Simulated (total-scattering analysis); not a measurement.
# Structure factor of liquid Cu₄₉Zr₅₁

600 atoms of liquid Cu₄₉Zr₅₁ at 1210 K were simulated by classical molecular dynamics, Finnis-Sinclair Cu-Zr potential (Mendelev, file CuZr_mm.eam.fs of the LAMMPS distribution). The density is 6.92 g/cm³. All curves are averages over 8.0 ps. How it was made: 600 atoms placed at random at 6.71 g/cm³, melted at 2870 K for 8 ps, cooled at 100 K/ps. Whether it lies above its melting point isn't tested.

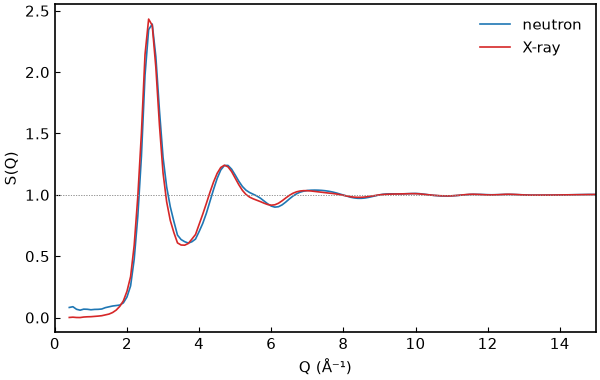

The X-ray curve is highest at Q = 2.63 Å⁻¹ (S ≈ 2.5), the neutron curve at 2.66 Å⁻¹ (S ≈ 2.4). The two differ because they weigh the pairs of atoms differently: Zr–Zr counts for 35 % with X-rays (at Q = 0, by the numbers of electrons) and 24 % with neutrons, Cu–Cu for 17 % and 26 %.

Measured cost: 86 s on 1 thread of Arm Neoverse V1, shared host (LAMMPS, dynamics of 37438 steps in all, Zr61Cu59, 600 atoms).
